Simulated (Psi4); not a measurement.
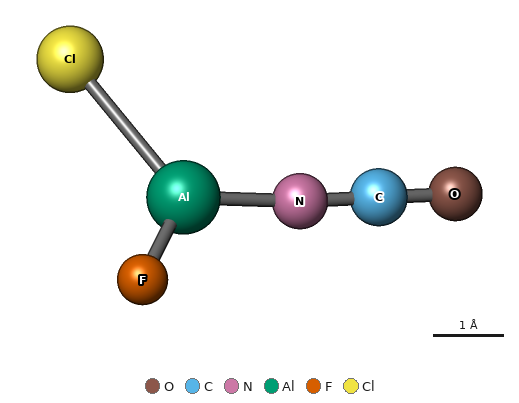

The structure as given in the input (ball-and-stick view, seen at a tilt). Sticks mark near contacts.

## CAlClFNO: single-point calculation

CAlClFNO, SMILES O=C=[N][Al]([F])[Cl], computed with MP2/def2-TZVP, RHF (Psi4 1.11).

## The input (calclfno.py)
```python
import psi4

psi4.set_memory('1600 MB')
psi4.set_num_threads(1)
psi4.set_output_file('calclfno.out', False)

molecule = psi4.geometry("""
0 1
O     -1.832559    -0.865383     2.586217
C     -1.141059    -0.808783     1.653917
N     -0.427959    -0.760383     0.694117
Al     0.588241    -0.530983    -0.701083
F      1.272641    -1.832283    -1.410083
Cl     1.050000     1.913400    -1.707800
units angstrom
symmetry c1
""")

psi4.set_options({
    'basis': 'def2-TZVP',
    'reference': 'rhf',
    'num_frozen_docc': 14,
})

e = psi4.energy('mp2', molecule=molecule)
print('E =', round(e, 9))
```

Run as:
```bash
python calclfno.py
```

## Output
```
Psi4 1.11 release

    SCF Algorithm Type (re)set to DF.

   => Loading Basis Set <=

    Name: DEF2-TZVP
    Role: ORBITAL
    Keyword: BASIS

         ---------------------------------------------------------
                                   SCF
                              RHF Reference
                        1 Threads,   1525 MiB Core
         ---------------------------------------------------------

  ==> Geometry <==

    Molecular point group: c1
    Full point group: C1

    Geometry (in Angstrom), charge = 0, multiplicity = 1:

       Center              X                  Y                   Z               Mass
    ------------   -----------------  -----------------  -----------------  -----------------
         O           -2.058429204624    -0.731808058776     2.866763861429    15.994914619570
         C           -1.366929204624    -0.675208058776     1.934463861429    12.000000000000
         N           -0.653829204624    -0.626808058776     0.974663861429    14.003074004430
         AL           0.362370795376    -0.397408058776    -0.420536138571    26.981538530000
         F            1.046770795376    -1.698708058776    -1.129536138571    18.998403162730
         CL           0.824129795376     2.046974941224    -1.427253138571    34.968852682000

  Running in c1 symmetry.

  Rotational constants: A =      0.10429  B =      0.03387  C =      0.02557 [cm^-1]
  Rotational constants: A =   3126.45590  B =   1015.44048  C =    766.49190 [MHz]
  Nuclear repulsion =  276.696458859969937

  Charge       = 0
  Multiplicity = 1
  Electrons    = 60
  Nalpha       = 30
  Nbeta        = 30

  ==> Algorithm <==

  SCF Algorithm Type is DF.
  DIIS enabled.
  MOM disabled.
  Fractional occupation disabled.
  Guess Type is SAD.
  Energy threshold   = 1.00e-08
  Density threshold  = 1.00e-08
  Integral threshold = 1.00e-12

  ==> Primary Basis <==

  Basis Set: DEF2-TZVP
    Blend: DEF2-TZVP
    Number of shells: 70
    Number of basis functions: 198
    Number of Cartesian functions: 228
    Spherical Harmonics?: true
    Max angular momentum: 3

   => Loading Basis Set <=

    Name: (DEF2-TZVP AUX)
    Role: JKFIT
    Keyword: DF_BASIS_SCF

  ==> Integral Setup <==

  DFHelper Memory: AOs need 0.150 GiB; user supplied 1.118 GiB.
  SCF_SUBTYPE=INCORE selected. In-core MEM_DF algorithm will be used.
  Using in-core AOs.

  ==> MemDFJK: Density-Fitted J/K Matrices <==

    J tasked:                   Yes
    K tasked:                   Yes
    wK tasked:                   No
    Memory [MiB]:              1144
    Algorithm:                 Core
    Schwarz Cutoff:           1E-12
    Mask sparsity (%):      15.2893
    Fitting Condition:        1E-10

   => Auxiliary Basis Set <=

  Basis Set: (DEF2-TZVP AUX)
    Blend: DEF2-UNIVERSAL-JKFIT
    Number of shells: 176
    Number of basis functions: 562
    Number of Cartesian functions: 678
    Spherical Harmonics?: true
    Max angular momentum: 4

  Minimum eigenvalue in the overlap matrix is 1.4356999276E-04.
  Reciprocal condition number of the overlap matrix is 2.3468526683E-05.
    Using symmetric orthogonalization.

  ==> Pre-Iterations <==

  SCF Guess: Superposition of Atomic Densities via on-the-fly atomic UHF (no occupation information).

   -------------------------
    Irrep   Nso     Nmo
   -------------------------
     A        198     198
   -------------------------
    Total     198     198
   -------------------------

  ==> Iterations <==

                           Total Energy        Delta E     RMS |[F,P]|

   @DF-RHF iter SAD:  -966.65103472797193   -9.66651e+02   0.00000e+00
   @DF-RHF iter   1:  -968.17100676139182   -1.51997e+00   3.44756e-03 DIIS/ADIIS
   @DF-RHF iter   2:  -968.28091930806863   -1.09913e-01   2.21280e-03 DIIS/ADIIS
   @DF-RHF iter   3:  -968.34036481779049   -5.94455e-02   1.79027e-04 DIIS/ADIIS
   @DF-RHF iter   4:  -968.34098830250775   -6.23485e-04   7.55529e-05 DIIS
   @DF-RHF iter   5:  -968.34113931813295   -1.51016e-04   2.84376e-05 DIIS
   @DF-RHF iter   6:  -968.34116775919733   -2.84411e-05   1.20468e-05 DIIS
   @DF-RHF iter   7:  -968.34117542518709   -7.66599e-06   3.67969e-06 DIIS
   @DF-RHF iter   8:  -968.34117655311366   -1.12793e-06   1.06357e-06 DIIS
   @DF-RHF iter   9:  -968.34117662544577   -7.23321e-08   3.53641e-07 DIIS
   @DF-RHF iter  10:  -968.34117663310701   -7.66124e-09   1.73293e-07 DIIS
   @DF-RHF iter  11:  -968.34117663464008   -1.53307e-09   6.72754e-08 DIIS
   @DF-RHF iter  12:  -968.34117663503093   -3.90855e-10   2.67551e-08 DIIS
   @DF-RHF iter  13:  -968.34117663510142   -7.04858e-11   8.41472e-09 DIIS
  Energy and wave function converged.

  ==> Post-Iterations <==

    Orbital Energies [Eh]
    ---------------------

    Doubly Occupied:

       1A   -104.810334     2A    -58.616518     3A    -26.308776
       4A    -20.639048     5A    -15.610870     6A    -11.436505
       7A    -10.534831     8A     -8.001227     9A     -8.000575
      10A     -8.000540    11A     -5.020576    12A     -3.339085
      13A     -3.336753    14A     -3.335648    15A     -1.593844
      16A     -1.496053    17A     -1.278824    18A     -1.029908
      19A     -0.812648    20A     -0.749670    21A     -0.717592
      22A     -0.682850    23A     -0.680447    24A     -0.674804
      25A     -0.673060    26A     -0.494684    27A     -0.491950
      28A     -0.461966    29A     -0.437518    30A     -0.436478

    Virtual:

      31A      0.006664    32A      0.037142    33A      0.108109
      34A      0.117122    35A      0.177023    36A      0.184533
      37A      0.193659    38A      0.224577    39A      0.234695
      40A      0.268917    41A      0.273935    42A      0.285557
      43A      0.315772    44A      0.329613    45A      0.331957
      46A      0.388310    47A      0.411611    48A      0.451170
      49A      0.512205    50A      0.528687    51A      0.546598
      52A      0.555341    53A      0.573906    54A      0.580769
      55A      0.616871    56A      0.633340    57A      0.649011
      58A      0.663849    59A      0.675072    60A      0.677371
      61A      0.710546    62A      0.715474    63A      0.745136
      64A      0.754818    65A      0.763555    66A      0.781809
      67A      0.814246    68A      0.835543    69A      0.847330
      70A      0.882262    71A      0.891430    72A      0.892827
      73A      0.926919    74A      0.941847    75A      0.983537
      76A      0.996842    77A      1.004239    78A      1.019589
      79A      1.023356    80A      1.056535    81A      1.113942
      82A      1.168452    83A      1.194727    84A      1.238752
      85A      1.301584    86A      1.330080    87A      1.392503
      88A      1.430645    89A      1.442209    90A      1.500851
      91A      1.569145    92A      1.666358    93A      1.727731
      94A      1.814798    95A      1.848060    96A      1.855033
      97A      2.006358    98A      2.021570    99A      2.052698
     100A      2.106167   101A      2.113529   102A      2.134185
     103A      2.141044   104A      2.202109   105A      2.225117
     106A      2.281057   107A      2.291000   108A      2.299539
     109A      2.309189   110A      2.344061   111A      2.383845
     112A      2.442628   113A      2.443288   114A      2.445827
     115A      2.452764   116A      2.496161   117A      2.510585
     118A      2.533240   119A      2.586888   120A      2.591494
     121A      2.605105   122A      2.648473   123A      2.695779
     124A      2.738217   125A      2.751923   126A      2.845297
     127A      2.845510   128A      2.875355   129A      2.900478
     130A      2.947009   131A      3.124018   132A      3.135533
     133A      3.201507   134A      3.208150   135A      3.232934
     136A      3.255799   137A      3.269353   138A      3.400747
     139A      3.515791   140A      3.532829   141A      3.696420
     142A      3.713231   143A      3.850600   144A      3.994249
     145A      4.004777   146A      4.037608   147A      4.106297
     148A      4.264463   149A      4.264675   150A      4.417369
     151A      4.738358   152A      4.747105   153A      4.767375
     154A      4.970084   155A      4.995800   156A      5.211188
     157A      5.410935   158A      5.442887   159A      5.548992
     160A      5.548993   161A      5.808723   162A      5.835650
     163A      6.009884   164A      6.065209   165A      6.065649
     166A      6.335421   167A      6.783549   168A      6.783672
     169A      6.999485   170A      7.010034   171A      7.330572
     172A      7.331745   173A      7.363650   174A      7.364705
     175A      7.377396   176A      7.377835   177A      7.379726
     178A      7.381287   179A      7.393571   180A      7.624919
     181A      7.756621   182A      8.163629   183A      8.912372
     184A      8.934930   185A      9.107101   186A      9.166284
     187A      9.262041   188A      9.798214   189A     10.114881
     190A     10.435432   191A     11.496347   192A     11.514026
     193A     11.592344   194A     25.074142   195A     25.446443
     196A     34.012474   197A     45.728345   198A     58.618186

    Final Occupation by Irrep:
              A
    DOCC [    30 ]
    NA   [    30 ]
    NB   [    30 ]

  @DF-RHF Final Energy:  -968.34117663510142

   => Energetics <=

    Nuclear Repulsion Energy =            276.6964588599699368
    One-Electron Energy =               -1890.6681097560940543
    Two-Electron Energy =                 645.6304742610227549
    Total Energy =                       -968.3411766351014194

Computation Completed

Properties will be evaluated at   0.000000,   0.000000,   0.000000 [a0]

Properties computed using the SCF density matrix

 Multipole Moments:

 ------------------------------------------------------------------------------------
     Multipole            Electronic (a.u.)      Nuclear  (a.u.)        Total (a.u.)
 ------------------------------------------------------------------------------------

 L = 1.  Multiply by 2.5417464519 to convert [e a0] to [Debye]
 Dipole X            :          1.9478471           -2.0859728           -0.1381257
 Dipole Y            :         -0.9222645            0.0954831           -0.8267814
 Dipole Z            :         -2.4551638            2.7730648            0.3179010
 Magnitude           :                                                    0.8964972

 ------------------------------------------------------------------------------------

	total time  =          3 seconds =       0.05 minutes

  //>>>>>>>>>>>>>>>>>>>>>>>>>>>>>>>>>>>//
  //               DFMP2               //
  //<<<<<<<<<<<<<<<<<<<<<<<<<<<<<<<<<<<//

   => Loading Basis Set <=

    Name: (DEF2-TZVP AUX)
    Role: RIFIT
    Keyword: DF_BASIS_MP2

	 --------------------------------------------------------
	                          DF-MP2
	      2nd-Order Density-Fitted Moller-Plesset Theory
	              RMP2 Wavefunction,   1 Threads

	 --------------------------------------------------------

   => Auxiliary Basis Set <=

  Basis Set: (DEF2-TZVP AUX)
    Blend: DEF2-TZVP-RI
    Number of shells: 146
    Number of basis functions: 530
    Number of Cartesian functions: 672
    Spherical Harmonics?: true
    Max angular momentum: 4

	 --------------------------------------------------------
	                 NBF =   198, NAUX =   530
	 --------------------------------------------------------
	   CLASS    FOCC     OCC    AOCC    AVIR     VIR    FVIR
	   PAIRS      14      30      16     168     168       0
	 --------------------------------------------------------

	-----------------------------------------------------------
	 ==================> DF-MP2 Energies <====================
	-----------------------------------------------------------
	 Reference Energy          =    -968.3411766351014194 [Eh]
	 Singles Energy            =      -0.0000000000000000 [Eh]
	 Same-Spin Energy          =      -0.2798239484781734 [Eh]
	 Opposite-Spin Energy      =      -0.7801392684753026 [Eh]
	 Correlation Energy        =      -1.0599632169534761 [Eh]
	 Total Energy              =    -969.4011398520549392 [Eh]
	-----------------------------------------------------------
	 ================> DF-SCS-MP2 Energies <==================
	-----------------------------------------------------------
	 SCS Same-Spin Scale       =       0.3333333333333333 [-]
	 SCS Opposite-Spin Scale   =       1.2000000000000000 [-]
	 SCS Same-Spin Energy      =      -0.0932746494927245 [Eh]
	 SCS Opposite-Spin Energy  =      -0.9361671221703630 [Eh]
	 SCS Correlation Energy    =      -1.0294417716630875 [Eh]
	 SCS Total Energy          =    -969.3706184067644926 [Eh]
	-----------------------------------------------------------

	total time  =          0 seconds =       0.00 minutes
```

## Standard output
```
E = -969.401139852
```

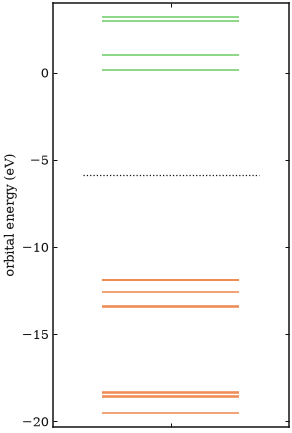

Orbital energies near the frontier (SCF reference); the dotted line parts filled from empty levels, and levels within 0.02 eV of each other stand side by side. Highest filled −11.88 eV, lowest empty 0.18 eV, 12.06 eV apart.

## Key numbers

| quantity | value |
| --- | --- |
| outcome | converged |
| total energy | −969.401140 hartree |
| SCF energy | −968.341177 hartree |
| MP2 energy | −969.401140 hartree |
| correlation energy | −1.059963 hartree |
| basis functions | 198 |
| HOMO of the SCF reference | −11.88 eV |
| LUMO of the SCF reference | 0.18 eV |
| hardware | 1 thread of Intel Xeon (Granite Rapids), 64 GiB of memory available, shared host |
| wall time | 4.2 s |
| peak memory | 0.38 GiB |
